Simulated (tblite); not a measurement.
Geometry relaxation, with input and output: C5H3FNSe

- system: C5H3FNSe, multiplicity 2, SMILES N#CC1=C(F)[CH][Se]C1
- method: GFN2-xTB geometry optimisation, gas phase (tblite 0.8.0)

It belongs to a series of runs on one base structure; here: H removed from sp3 C.

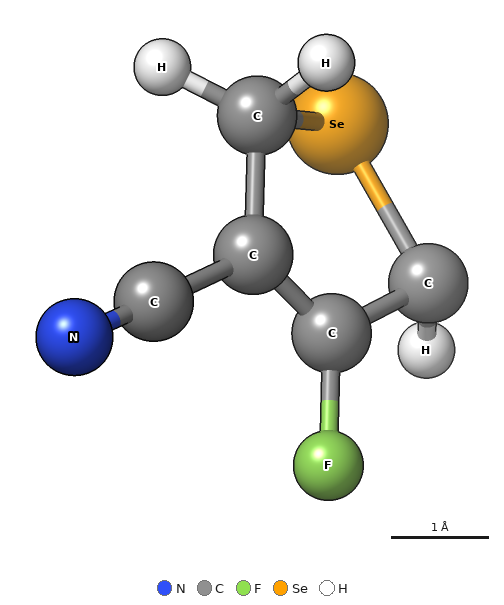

The starting structure (ball-and-stick view, seen at an oblique angle).

Key numbers

- outcome: converged
- total energy: −624.8902 eV
- hardware: 1 CPU thread, shared host
- peak memory: 0.17 GiB

Input file
```
{"job": {"kind": "relax", "xc": "GFN2-xTB", "basis": "xTB"}, "charge": 0, "multiplicity": 2}
N     -1.623100     2.701200    -0.074400
C     -1.039300     1.685000    -0.091300
C     -0.295100     0.376900    -0.079300
C      0.912400     0.316400    -0.463100
F      1.624300     1.436000    -0.872000
C      1.606800    -0.990300    -0.441700
Se     0.489700    -1.888100     0.912700
C     -1.031200    -0.811100     0.358200
H      2.621100    -0.820200     0.039000
H     -1.506800    -1.361400    -0.485400
H     -1.753400    -0.641800     1.171400
```

The first line tells a small driver script what to run in tblite; the rest is the geometry in Å.

Run as:
```bash
OMP_NUM_THREADS=1 python <driver script> task.json out
```

What the program printed
```
step      E/eV     max force
  0    -623.25667    8.112
  1    -623.82541    5.917
  2    -623.85378    7.985
  3    -624.32060    1.968
  4    -624.47731    1.307
  5    -624.62530    1.685
  6    -624.73448    1.040
  7    -624.77468    0.492
  8    -624.79792    0.369
  9    -624.81064    0.284
 10    -624.81913    0.219
 11    -624.82414    0.231
 12    -624.82706    0.184
 13    -624.82894    0.164
 14    -624.83122    0.161
 15    -624.83455    0.256
 16    -624.83869    0.312
 17    -624.84245    0.225
 18    -624.84560    0.150
 19    -624.84902    0.206
 20    -624.85339    0.265
 21    -624.85809    0.191
 22    -624.86219    0.185
 23    -624.86587    0.197
 24    -624.86940    0.252
 25    -624.87259    0.171
 26    -624.87470    0.136
 27    -624.87601    0.152
 28    -624.87716    0.138
 29    -624.87868    0.236
 30    -624.88061    0.166
 31    -624.88231    0.101
 32    -624.88336    0.110
 33    -624.88463    0.148
 34    -624.88545    0.084
 35    -624.88595    0.063
 36    -624.88632    0.096
 37    -624.88676    0.129
 38    -624.88726    0.104
 39    -624.88770    0.053
 40    -624.88802    0.060
 41    -624.88831    0.102
 42    -624.88862    0.114
 43    -624.88900    0.092
 44    -624.88942    0.054
 45    -624.88978    0.049
 46    -624.88998    0.041
 47    -624.89007    0.027
 48    -624.89011    0.018
 49    -624.89014    0.017
 50    -624.89016    0.018
 51    -624.89017    0.010
 52    -624.89018    0.006
```

Trajectory as extended XYZ (Å, eV, eV/Å), 9 of the 53 frames kept, from step=0 to step=52
```
11
Properties=species:S:1:pos:R:3:forces:R:3 step=0 energy=-623.25667
N    -1.6231    2.7012   -0.0744    1.6430  -2.8990  -0.0310
C    -1.0393    1.6850   -0.0913   -0.4540   0.6240   0.0400
C    -0.2951    0.3769   -0.0793   -6.7480   4.4570   0.6360
C     0.9124    0.3164   -0.4631    5.9920  -0.2580  -2.2240
F     1.6243    1.4360   -0.8720   -0.7320  -1.3210   0.2660
C     1.6068   -0.9903   -0.4417   -0.0780   1.6200   3.0690
Se    0.4897   -1.8881    0.9127    0.9860  -1.1400  -0.7110
C    -1.0312   -0.8111    0.3582   -0.1260  -0.6800   0.0440
H     2.6211   -0.8202    0.0390   -0.7650  -0.7290  -1.2140
H    -1.5068   -1.3614   -0.4854    0.0280   0.3850   0.4070
H    -1.7534   -0.6418    1.1714    0.2530  -0.0600  -0.2820
11
Properties=species:S:1:pos:R:3:forces:R:3 step=6 energy=-624.73448
N    -1.6074    2.6785   -0.0693   -0.3710   0.6810   0.0440
C    -1.0622    1.6705   -0.1085   -0.1000  -0.2980  -0.1730
C    -0.4087    0.4592   -0.1494    0.0180   0.0490   0.1000
C     0.9313    0.3493   -0.4622    0.3840  -0.1670   0.4060
F     1.6436    1.3733   -0.9158    0.1390   0.2560  -0.3500
C     1.5685   -0.8151   -0.1014    1.0270   0.0690   0.1480
Se    0.5261   -2.0052    0.8226   -0.4920  -0.0640  -0.0040
C    -1.0013   -0.7944    0.3519   -0.2640  -0.4360   0.0450
H     2.6522   -0.9171   -0.0995   -0.3880  -0.0430  -0.2290
H    -1.5123   -1.3289   -0.4532   -0.1130  -0.0690  -0.1200
H    -1.7244   -0.6674    1.1589    0.1610   0.0220   0.1330
11
Properties=species:S:1:pos:R:3:forces:R:3 step=13 energy=-624.82894
N    -1.6292    2.6860   -0.0755   -0.1110   0.0080  -0.0850
C    -1.0954    1.6668   -0.1398    0.0360   0.0000   0.0170
C    -0.3980    0.4697   -0.1267    0.0080  -0.0290  -0.0130
C     0.9660    0.3696   -0.3913    0.0170  -0.0220  -0.0260
F     1.6462    1.3698   -0.9589    0.0270   0.0510   0.0410
C     1.6144   -0.7862   -0.0245    0.0780   0.0040  -0.0060
Se    0.4912   -2.0115    0.7921    0.0130  -0.0560  -0.0320
C    -1.0153   -0.8049    0.3349    0.0370  -0.0600   0.0590
H     2.6699   -0.9539   -0.1497   -0.0770  -0.0290   0.0080
H    -1.5531   -1.3256   -0.4691   -0.0460   0.1540   0.0330
H    -1.6913   -0.6772    1.1824    0.0180  -0.0190   0.0050
11
Properties=species:S:1:pos:R:3:forces:R:3 step=20 energy=-624.85339
N    -1.7154    2.6327   -0.1703   -0.0680   0.0680  -0.0170
C    -1.1019    1.6583   -0.1508    0.1310  -0.2200  -0.0680
C    -0.3639    0.4818   -0.0886   -0.1760   0.0480   0.0550
C     0.9946    0.3752   -0.3706   -0.0670   0.0260   0.1040
F     1.6640    1.3970   -0.9170    0.0800  -0.0950   0.0790
C     1.6301   -0.7977   -0.0247    0.0100   0.0880  -0.1060
Se    0.4849   -2.0431    0.7279   -0.0540  -0.0640  -0.0800
C    -1.0014   -0.7975    0.3545   -0.0690   0.1520  -0.0190
H     2.6768   -0.9957   -0.1615   -0.0020   0.0140  -0.0120
H    -1.6156   -1.2130   -0.4582    0.1020  -0.0690   0.1020
H    -1.6469   -0.6953    1.2332    0.1130   0.0520  -0.0360
11
Properties=species:S:1:pos:R:3:forces:R:3 step=26 energy=-624.87470
N    -1.8070    2.5688   -0.2836    0.0650  -0.0210  -0.0180
C    -1.1215    1.6461   -0.1930   -0.0490   0.0440   0.0120
C    -0.3471    0.5060   -0.0474    0.0550  -0.0020  -0.0680
C     1.0110    0.3898   -0.3168    0.0560   0.0040  -0.0350
F     1.7214    1.4010   -0.8256    0.0100   0.0890   0.0650
C     1.6276   -0.8124   -0.0502   -0.0480  -0.0450   0.0330
Se    0.4582   -2.0888    0.6064    0.0190  -0.0250   0.0390
C    -0.9904   -0.7703    0.3808   -0.0010  -0.0090  -0.0410
H     2.6723   -1.0181   -0.1862    0.0050   0.0330  -0.0430
H    -1.6481   -1.1414   -0.4110   -0.1130  -0.0690   0.0320
H    -1.5711   -0.6782    1.3006    0.0030   0.0000   0.0240
11
Properties=species:S:1:pos:R:3:forces:R:3 step=32 energy=-624.88336
N    -1.8101    2.5607   -0.3185    0.0750  -0.0370   0.0110
C    -1.1229    1.6411   -0.2087   -0.0610   0.0760  -0.0520
C    -0.3456    0.5030   -0.0646   -0.0100  -0.0450  -0.0260
C     1.0194    0.3966   -0.3039   -0.0350  -0.0260  -0.0170
F     1.7451    1.4232   -0.7623   -0.0570  -0.0130   0.0480
C     1.6235   -0.8165   -0.0580    0.0100   0.0030   0.0100
Se    0.4530   -2.1019    0.5836    0.0200   0.0880  -0.0540
C    -0.9931   -0.7701    0.3739    0.0140  -0.0750   0.0330
H     2.6677   -1.0110   -0.2106    0.0310  -0.0290   0.0140
H    -1.6954   -1.1577   -0.3727    0.0050   0.0490  -0.0100
H    -1.5362   -0.6647    1.3159    0.0070   0.0100   0.0430
11
Properties=species:S:1:pos:R:3:forces:R:3 step=39 energy=-624.88770
N    -1.8025    2.5574   -0.3526   -0.0030   0.0300  -0.0240
C    -1.1268    1.6309   -0.2391    0.0370  -0.0010   0.0140
C    -0.3501    0.4938   -0.0770   -0.0250  -0.0030   0.0470
C     1.0185    0.3970   -0.2926   -0.0220   0.0120  -0.0070
F     1.7367    1.4444   -0.7094    0.0240   0.0010  -0.0260
C     1.6280   -0.8167   -0.0622   -0.0050   0.0290  -0.0160
Se    0.4510   -2.1109    0.5402   -0.0300  -0.0160  -0.0100
C    -0.9939   -0.7735    0.3805   -0.0040  -0.0390  -0.0010
H     2.6714   -1.0171   -0.2155    0.0170   0.0130   0.0280
H    -1.7281   -1.1402   -0.3440   -0.0160  -0.0150   0.0130
H    -1.4986   -0.6624    1.3456    0.0280  -0.0110  -0.0180
11
Properties=species:S:1:pos:R:3:forces:R:3 step=46 energy=-624.88998
N    -1.7779    2.5714   -0.3835   -0.0190   0.0270  -0.0040
C    -1.1244    1.6325   -0.2458    0.0240  -0.0330   0.0050
C    -0.3584    0.4894   -0.0720   -0.0090  -0.0040  -0.0220
C     1.0109    0.3998   -0.2906    0.0000  -0.0070   0.0290
F     1.7262    1.4529   -0.6988    0.0080  -0.0090  -0.0080
C     1.6251   -0.8123   -0.0656    0.0120  -0.0050  -0.0020
Se    0.4481   -2.1242    0.5005   -0.0040   0.0040   0.0020
C    -0.9956   -0.7832    0.3822   -0.0150   0.0210   0.0030
H     2.6737   -1.0046   -0.1945   -0.0020   0.0190  -0.0080
H    -1.7538   -1.1418   -0.3216    0.0050   0.0090   0.0120
H    -1.4685   -0.6773    1.3637    0.0000  -0.0210  -0.0060
11
Properties=species:S:1:pos:R:3:forces:R:3 step=52 energy=-624.89018
N    -1.7784    2.5706   -0.3896    0.0010   0.0020   0.0010
C    -1.1241    1.6323   -0.2485   -0.0010  -0.0050  -0.0030
C    -0.3589    0.4893   -0.0729    0.0010   0.0010   0.0050
C     1.0113    0.3999   -0.2861   -0.0010  -0.0010  -0.0040
F     1.7282    1.4518   -0.6953    0.0010  -0.0020   0.0010
C     1.6254   -0.8128   -0.0655    0.0010  -0.0010   0.0040
Se    0.4463   -2.1257    0.4943    0.0050  -0.0010   0.0000
C    -0.9964   -0.7824    0.3830   -0.0010   0.0020  -0.0010
H     2.6747   -1.0008   -0.1958   -0.0040   0.0030  -0.0020
H    -1.7588   -1.1380   -0.3168   -0.0020   0.0000  -0.0030
H    -1.4640   -0.6816    1.3673   -0.0010   0.0000   0.0020
```

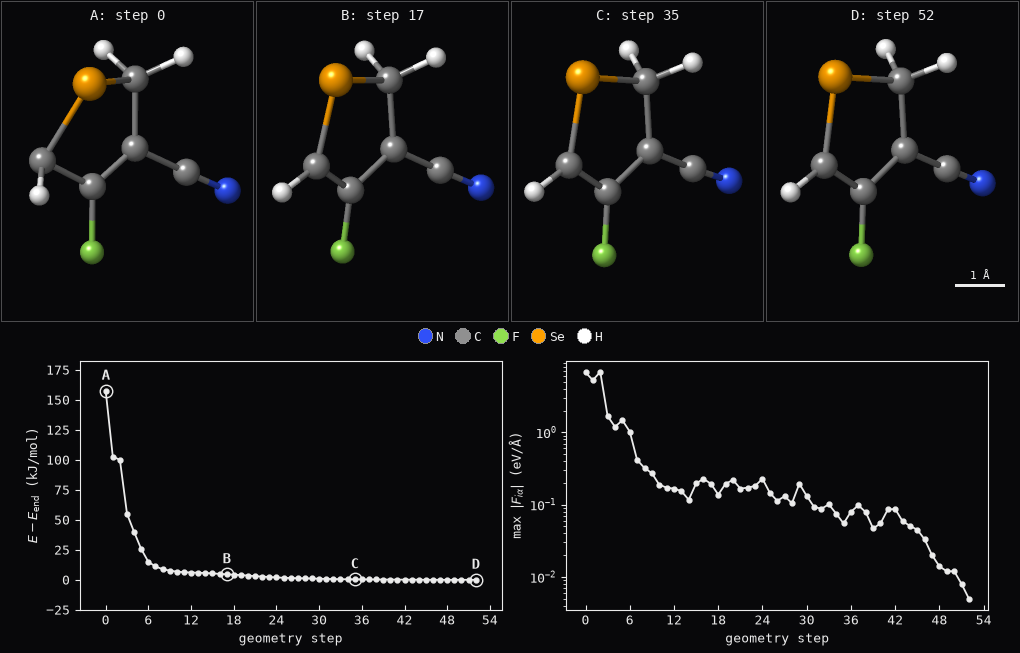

Frames of the relaxation (ball-and-stick view, seen at a tilt) above the curves, on which the letters mark them (steps are counted from 0).

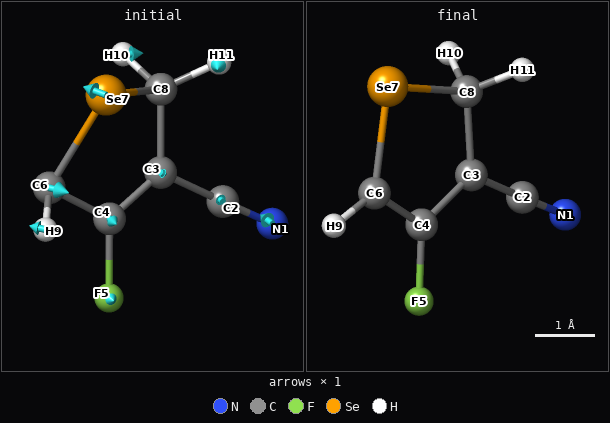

Before (left) and after (right) the relaxation, at one scale (ball-and-stick view, seen at a tilt). The teal arrows give the displacements, at true length. The largest move after the best rigid fit is that of Se7, 0.49 Å. Largest moves by element: Se 0.49 Å, C 0.42 Å, H 0.37 Å, N 0.37 Å, F 0.21 Å. Among the contacts that change: C3–C4 1.268 → 1.390 Å, C6–Se7 1.972 → 1.851 Å, C2–C3 1.505 → 1.387 Å, C4–C6 1.480 → 1.377 Å. Among the angles that change: C4–C6–H9 107.0° → 124.8°, Se7–C6–H9 106.5° → 122.3°, C4–C6–Se7 98.4° → 112.9°. After 52 geometry steps the energy has fallen by 157.6 kJ/mol. Largest force component: 6.7 eV/Å at the start, 0.005 eV/Å at the end. (Atoms are counted from 1 in the order of the input.)

Time and hardware: the GFN2-xTB geometry optimisation behind this (11 atoms in its input) took 0.3 s on one thread of Arm Neoverse V1. The machine was shared with other jobs, which can slow a run.
